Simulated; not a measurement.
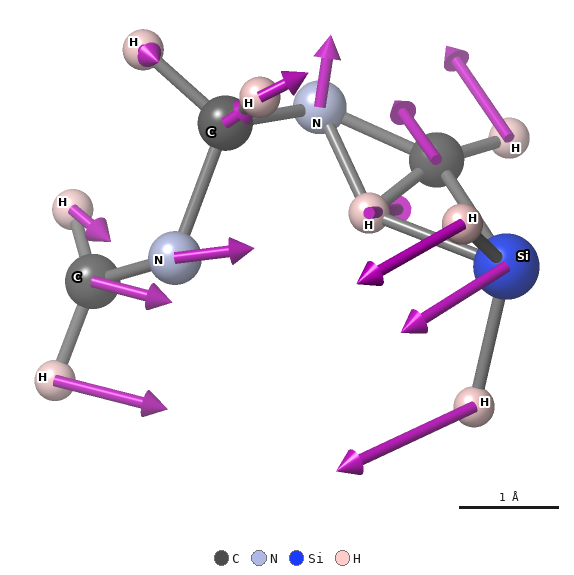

A relaxation of C3H8N2Si. The starting structure is drawn; purple arrows show the displacements, at their true length. The two geometries are superimposed by the best rigid fit.

The picture is a ball-and-stick view, seen at a tilt.

The run was meant to prepare an end point of a later path (hydrogen shift) calculation, from a guessed geometry; whether the relaxed structure still is that end point isn't judged here.

Computed with RKS revPBE-D4/6-31G. Set-up: no spin polarisation; force threshold 0.02 eV/Å; at most 50 steps.

Q: Describe the change and its energy.

A: The largest move after the best rigid fit is that of an H atom, 1.72 Å. Largest moves by element: H 1.72 Å, Si 1.38 Å, C 1.20 Å, N 0.83 Å. Some distances before and after: C–Si 1.885 → 3.702 Å, H–Si 1.663 → 3.146 Å, N–Si 3.411 → 1.939 Å, H–N 1.384 → 2.129 Å. New bonds form: N–Si (3.41 → 1.94 Å). Bonds break: C–Si (1.89 → 3.70 Å), H–Si (1.66 → 3.15 Å). Bond angles that change, for instance: N–C–H 69.9° → 125.3°, H–C–H 161.5° → 117.0°, H–Si–H 110.1° → 99.8°. Among other motions, groups turn about C–N by about 65°. After 44 accepted moves (47 points after the start) the energy has fallen by 571.3 kJ/mol. The largest force component goes from 6.4 to 0.015 eV/Å. The line search rejected the trial steps at points 9, 37, 43 of the run, counted from 0.

Run time: the revPBE-D4/6-31G relaxation behind this (14 atoms in its input) took 3.4 min on one thread of Arm Neoverse V2. The command was `dft run input.yaml --threads 1 --pin off --max-ram 2048MiB --backend cpu --events-out ev --progress --plain --runs-dir out`. The host was shared, and the program was a development build.
